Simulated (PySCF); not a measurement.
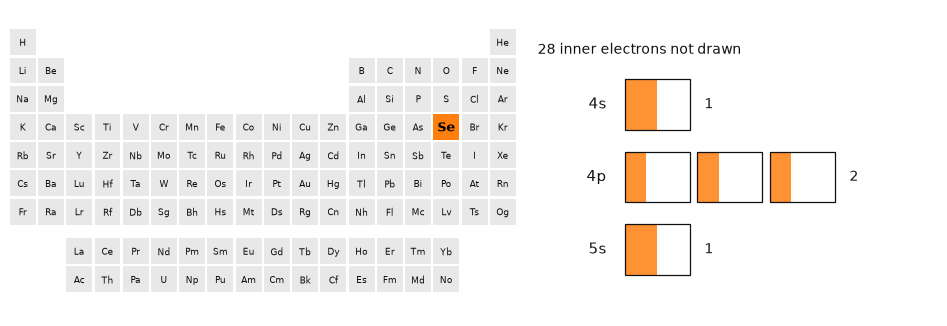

Fig. 1: Left, the place of selenium in the periodic table; right, the outer shells of the nominal configuration: a box for each of the 2l + 1 orbitals, shaded by the share of the shell that is filled, with the electron count at the right.

# Se²⁺: atomic calculation

System: Se²⁺, configuration 1s2 2s2 2p6 3s2 3p6 3d10 4s1 4p2 5s1, multiplicity 5.
Method: unrestricted PBE0, aug-cc-pVQZ-DK, spin-free X2C-1e, Gaussian nucleus (PySCF).

**Input**
```python
from pyscf import gto, scf, dft, mp, cc
import basis_set_exchange as bse
mol = gto.M(atom="Se 0 0 0", charge=2, spin=4, symmetry="D2h",
            basis=gto.basis.parse(bse.get_basis("aug-cc-pVQZ-DK", elements=["Se"], fmt="nwchem")),
            nucmod="G")
mf = dft.UKS(mol, xc="PBE0").sfx2c1e()
mf.irrep_nelec = {'Ag': (7, 5), 'B1g': (1, 1), 'B2g': (1, 1), 'B3g': (1, 1), 'B1u': (3, 2), 'B2u': (3, 2), 'B3u': (2, 2)}
mf.kernel()
```

The script is an equivalent of what the driver set up; the driver started from orbitals of its own, so the log can be shorter than this script's would be, and it computed the properties (radii, ⟨L²⟩, response) afterwards. It held the occupations shell by shell, which the script's counts by irreducible representation don't always enforce.

**Log (extracts)**
```
damping factor = 0
level_shift factor = 0
DIIS = <class 'pyscf.scf.diis.CDIIS'>
diis_start_cycle = 1
diis_space = 10
diis_damp = 0
SCF conv_tol = 1e-09
SCF conv_tol_grad = None
number electrons alpha = 18  beta = 14
XC functionals = PBE0
    C. Adamo and V. Barone.,  J. Chem. Phys. 110, 6158 (1999)
    M. Ernzerhof and G. E. Scuseria.,  J. Chem. Phys. 110, 5029 (1999)
cycle= 1 E= -2427.47457653901  delta_E= -0.00669  |g|= 0.0926  |ddm|= 1.06
cycle= 2 E= -2427.47927719572  delta_E= -0.0047  |g|= 0.069  |ddm|= 0.698
cycle= 3 E= -2427.48422217051  delta_E= -0.00494  |g|= 0.0201  |ddm|= 0.399
cycle= 4 E= -2427.47575892482  delta_E= 0.00846  |g|= 0.0121  |ddm|= 0.652
cycle= 5 E= -2427.47306775354  delta_E= 0.00269  |g|= 0.0139  |ddm|= 0.499
cycle= 6 E= -2427.47305623768  delta_E= 1.15e-05  |g|= 0.0144  |ddm|= 0.016
cycle= 7 E= -2427.47324013582  delta_E= -0.000184  |g|= 0.002  |ddm|= 0.299
cycle= 8 E= -2427.47321342716  delta_E= 2.67e-05  |g|= 0.000968  |ddm|= 0.0604
cycle= 9 E= -2427.47321483889  delta_E= -1.41e-06  |g|= 0.000256  |ddm|= 0.0259
cycle= 10 E= -2427.47321414094  delta_E= 6.98e-07  |g|= 5.66e-05  |ddm|= 0.00839
cycle= 11 E= -2427.47321412889  delta_E= 1.2e-08  |g|= 5.19e-05  |ddm|= 0.000339
cycle= 12 E= -2427.47321409361  delta_E= 3.53e-08  |g|= 6.05e-06  |ddm|= 0.00181
cycle= 13 E= -2427.4732140934  delta_E= 2.09e-10  |g|= 4.44e-07  |ddm|= 0.000165
converged SCF energy = -2427.4732140934  <S^2> = 6.0006352  2S+1 = 5.0002541
```

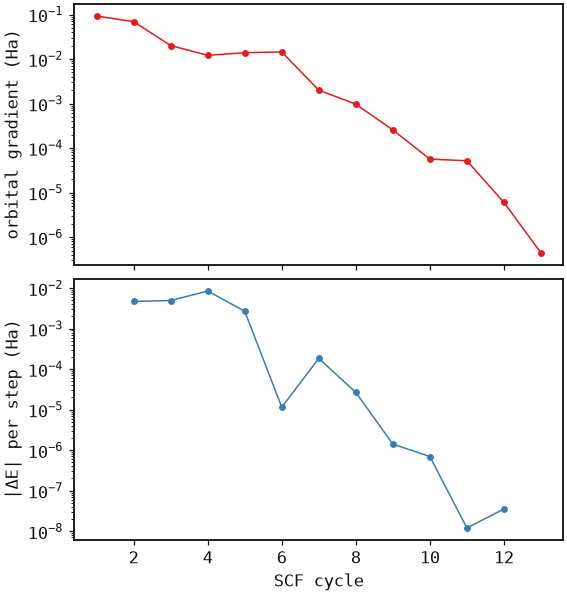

Fig. 2: Convergence: orbital gradient and change of the energy from step to step (the smallest changes aren't drawn) against the SCF cycle. The residual falls almost steadily, with no more than small rises or pauses. It goes from 0.093 to 4.4×10⁻⁷ in 13 steps.

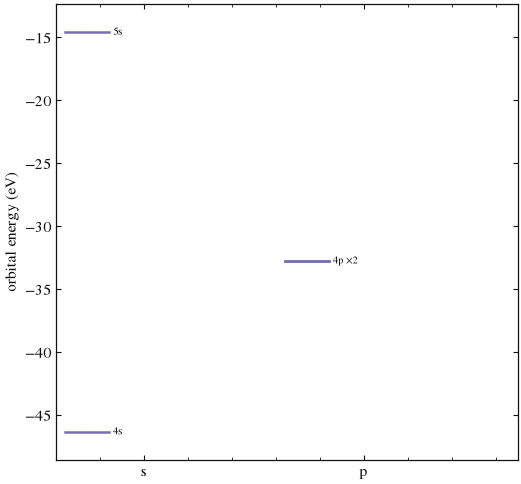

Fig. 3: Orbital energies of the mean field, from the top down to −46.3 eV, by angular momentum, α spin at the left of each column and β at the right; ×n counts the orbitals under one label. Empty levels that the record names by l alone aren't drawn. The highest filled orbital is 5s α at −14.6 eV, the lowest empty one s β at −38.1 eV.

**Results in brief**

| quantity | value |
| --- | --- |
| outcome | converged |
| total energy | −2427.4732 hartree |
| ⟨S²⟩ | 6.001 |
| ⟨L²⟩ | 2.12 |
| SCF iterations | 13 |
| hardware | 1 CPU thread, shared host |
| CPU time | 65 s (integrals apart) |

**Notes**

The driver held the occupations shell by shell, and empty p levels lie below the filled 5s. This is not the ground configuration of the species. Limits: unstable response matrix: no polarizability.
